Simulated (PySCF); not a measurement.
**Property calculation, with input and output: CH$_{5}$AlClN**

System: CH$_{5}$AlClN, SMILES C[NH][AlH][Cl].
Method: CCSD/STO-3G, RHF (PySCF 2.14.0).

The geometry comes from this level: PBE0-D4/def2-TZVP.

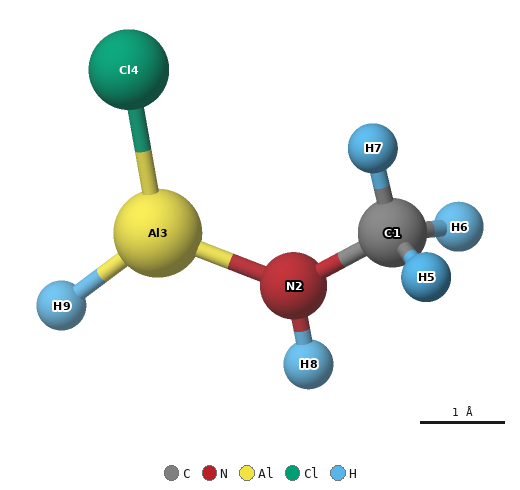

Fig. 1: The structure (ball-and-stick view, seen at a tilt; atoms are numbered from 1 in the order of the input). Sticks mark near contacts.

## Results in brief

```tsv
quantity	value
outcome	converged
total energy	−787.952592 hartree
SCF energy	−787.777155 hartree
correlation energy	−0.175437 hartree
basis functions	33
T1 diagnostic	0.009
HOMO of the SCF reference	−7.89 eV
LUMO of the SCF reference	8.77 eV
hardware	1 thread of Arm Neoverse V1, 24 GiB of memory available, shared host
wall time	2.1 s
peak memory	0.14 GiB
```

## Input (input.py)
```python
import numpy
from pyscf import gto, scf, cc, lo

mol = gto.Mole()
mol.atom = [
    ('C', (0.028900, 0.778500, -1.025000)),
    ('N', (0.123600, -0.496400, -0.343900)),
    ('Al', (-0.042100, -0.867100, 1.366100)),
    ('Cl', (-0.436800, 0.728800, 2.673300)),
    ('H', (0.959000, 1.039800, -1.542200)),
    ('H', (-0.780900, 0.792500, -1.763200)),
    ('H', (-0.175600, 1.570200, -0.301800)),
    ('H', (0.313300, -1.255600, -0.982100)),
    ('H', (0.099100, -2.337000, 1.901900)),
]
mol.spin = 0
mol.basis = 'sto-3g'
mol.verbose = 3
mol.max_memory = 1860
mol.charge = 0
mol.build()

myscf = scf.RHF(mol)
myscf.conv_tol = 1e-10
myscf.kernel()
if not myscf.converged:
    myscf = myscf.newton().run(myscf.mo_coeff, myscf.mo_occ)

mycc = cc.CCSD(myscf)
mycc.kernel()
e_final = mycc.e_tot
print(f'total energy: {e_final:.8f} hartree')
myscf.analyze()
quad = myscf.quad_moment()
occ = myscf.mo_coeff[:, myscf.mo_occ > 0]
iaos = lo.vec_lowdin(lo.iao.iao(mol, occ), myscf.get_ovlp())
c = iaos.T @ myscf.get_ovlp() @ occ
pop_iao, q_iao = scf.hf.mulliken_pop(lo.iao.reference_mol(mol), (c * myscf.mo_occ[myscf.mo_occ > 0]) @ c.T, numpy.eye(c.shape[0]), verbose=0)
print('IAO charges', numpy.round(q_iao, 4))
dm_corr = mycc.make_rdm1(ao_repr=True)
dip_corr = myscf.dip_moment(mol, dm_corr)
```

Command:
```bash
OMP_NUM_THREADS=1 python input.py
```

## What the program printed
```
converged SCF energy = -787.777154815392
E(CCSD) = -787.9525916116251  E_corr = -0.175436796232863
total energy: -787.95259161 hartree
**** MO energy ****
MO #1   energy= -103.575961768643  occ= 2
MO #2   energy= -57.8721784248523  occ= 2
MO #3   energy= -15.2369481857814  occ= 2
MO #4   energy= -11.0665865334782  occ= 2
MO #5   energy= -10.2742179165407  occ= 2
MO #6   energy= -7.71724474910797  occ= 2
MO #7   energy= -7.71328616321934  occ= 2
MO #8   energy= -7.71302212712771  occ= 2
MO #9   energy= -4.79149568719799  occ= 2
MO #10  energy= -3.02048167591163  occ= 2
MO #11  energy= -3.0204807915375   occ= 2
MO #12  energy= -3.01868837525397  occ= 2
MO #13  energy= -1.08351570802758  occ= 2
MO #14  energy= -0.957400752605458 occ= 2
MO #15  energy= -0.8442588302332   occ= 2
MO #16  energy= -0.596067798878317 occ= 2
MO #17  energy= -0.548019375869065 occ= 2
MO #18  energy= -0.52741533776398  occ= 2
MO #19  energy= -0.485045051994218 occ= 2
MO #20  energy= -0.412747953456179 occ= 2
MO #21  energy= -0.388616296759339 occ= 2
MO #22  energy= -0.366648106834618 occ= 2
MO #23  energy= -0.350663351140997 occ= 2
MO #24  energy= -0.290027569243955 occ= 2
MO #25  energy= 0.322176697320813  occ= 0
MO #26  energy= 0.356199921000236  occ= 0
MO #27  energy= 0.555386177942965  occ= 0
MO #28  energy= 0.626258372273165  occ= 0
MO #29  energy= 0.670209473967259  occ= 0
MO #30  energy= 0.713373743829576  occ= 0
MO #31  energy= 0.739732807094837  occ= 0
MO #32  energy= 0.791842783268157  occ= 0
MO #33  energy= 0.83015138858088   occ= 0
 ** Mulliken atomic charges  **
charge of    0C =     -0.02568
charge of    1N =     -0.40075
charge of    2Al =      0.86900
charge of    3Cl =     -0.41141
charge of    4H =      0.02105
charge of    5H =      0.02103
charge of    6H =      0.03392
charge of    7H =      0.09307
charge of    8H =     -0.20024
Dipole moment(X, Y, Z, Debye):  0.61918, -2.40370, -2.16262
Traceless quadrupole moment (Debye*A):

IAO charges [-0.2584 -0.6882  1.1509 -0.4176  0.1076  0.1076  0.1146  0.1746 -0.2911]
Dipole moment(X, Y, Z, Debye):  0.63716, -2.19269, -2.53856
```

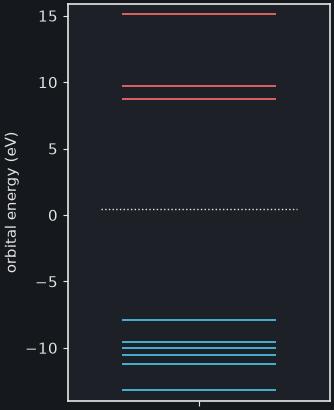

Fig. 2: Orbital energies near the frontier (SCF reference); the dotted line parts filled from empty levels, and levels within 0.02 eV of each other stand side by side. Highest filled −7.89 eV, lowest empty 8.77 eV, 16.66 eV apart.
